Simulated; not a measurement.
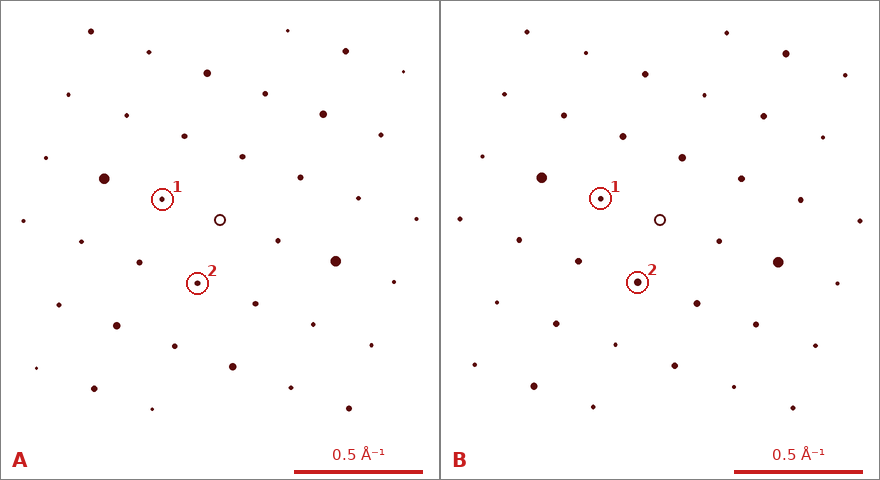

Kinematic electron diffraction patterns (120 kV, B = 0.5 Å², same scale) along [101] of the run's own cell, for the start and the end of one relaxation of LuGe4Bi2Cl with DFT, PAW plane waves, r2scan. k mesh 8×8×4. The start is a generated model structure, and the relaxation ends in the nearest stationary point of its symmetry, not necessarily the ground state. Spot 1 is 0 -1 0 and spot 2 is 1 0 -1 in both.

Start structure:

```yaml
crystal:
  lattice:
    - [4.12764, 0.00000, 0.00000]
    - [0.00000, 4.12764, 0.00000]
    - [0.00000, 0.00000, 9.56120]
  atoms:
    - { symbol: Cl, position: [0.00000, 0.00000, 0.50000] }
    - { symbol: Lu, position: [0.00000, 0.00000, 0.00000] }
    - { symbol: Ge, position: [0.50000, 0.00000, 0.84800] }
    - { symbol: Ge, position: [0.00000, 0.50000, 0.84800] }
    - { symbol: Ge, position: [0.50000, 0.00000, 0.15200] }
    - { symbol: Ge, position: [0.00000, 0.50000, 0.15200] }
    - { symbol: Bi, position: [0.50000, 0.50000, 0.71930] }
    - { symbol: Bi, position: [0.50000, 0.50000, 0.28070] }
```

Question: Which pattern belongs to the start structure, and which to the relaxed one?

Answer: A is the start: its cell gives d(1) = 4.128 Å, d(2) = 3.790 Å and an angle of 90.0°. B is the relaxed structure, with d(1) = 4.042 Å (-2.1 %), d(2) = 3.835 Å (+1.2 %) and 90.0°.

Question: Name reflections whose intensity changes strongly on relaxation.

Answer: 1 0 -1 goes from 6.5 to 23 % of the strongest spot; 2 -1 -2 goes from 25 to 11 % of the strongest spot; 1 1 -1 goes from 7.2 to 16 % of the strongest spot.

Question: What did the relaxation do to the structure and the energy?

Answer: The volume changed by +21.9 % to 24.82 Å³ an atom; with the mean shift removed, the atoms moved by up to 0.76 Å relative to the cell; the space group stayed P4/mmm (No. 123); the free energy fell by 1500 meV an atom. Relaxed cell: a = 4.042 Å, b = 4.042 Å, c = 12.153 Å, α = 90.00°, β = 90.00°, γ = 90.00°.

The run behind this (8 atoms in its input) took 10 min on 2 threads of Arm Neoverse V2. The command was `dft run input.yaml --threads 2 --pin off --max-ram 3584MiB --backend cpu --events-out ev --progress --plain --runs-dir out`. The host was shared with other jobs. The program was a development build.
